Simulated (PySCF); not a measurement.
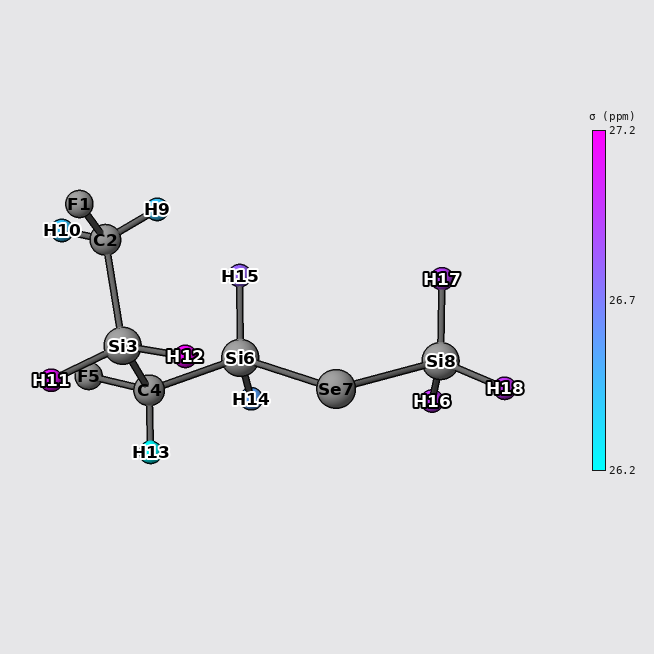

Atoms are coloured by their isotropic NMR shieldings (H only, the others grey). The computed structure is the end point of a GFN2-xTB optimisation. No frequency run is at hand to confirm it as a minimum. Method: GIAO PBE0/pcSseg-1 NMR shielding, non-relativistic, gas phase (PySCF 2.14.0).

Give the isotropic NMR shieldings of the H atoms atom by atom.

```json
{"atom": "H9", "σ (ppm)": "26.42"}
{"atom": "H10", "σ (ppm)": "26.42"}
{"atom": "H11", "σ (ppm)": "27.12"}
{"atom": "H12", "σ (ppm)": "27.16"}
{"atom": "H13", "σ (ppm)": "26.21"}
{"atom": "H14", "σ (ppm)": "26.55"}
{"atom": "H15", "σ (ppm)": "26.80"}
{"atom": "H16", "σ (ppm)": "26.99"}
{"atom": "H17", "σ (ppm)": "26.94"}
{"atom": "H18", "σ (ppm)": "26.99"}
```

The geometry is semi-empirical. Around Se, Si such bond lengths and angles can be off by a tenth of an ångström or more and by several degrees, and values that hang on the shape move with them.

Cost: the PBE0/pcSseg-1 NMR shielding run behind this (18 atoms in its input) took 99 s of wall time on one thread of Arm Neoverse N1, with a peak memory of 1.1 GiB. The host was shared with other jobs.
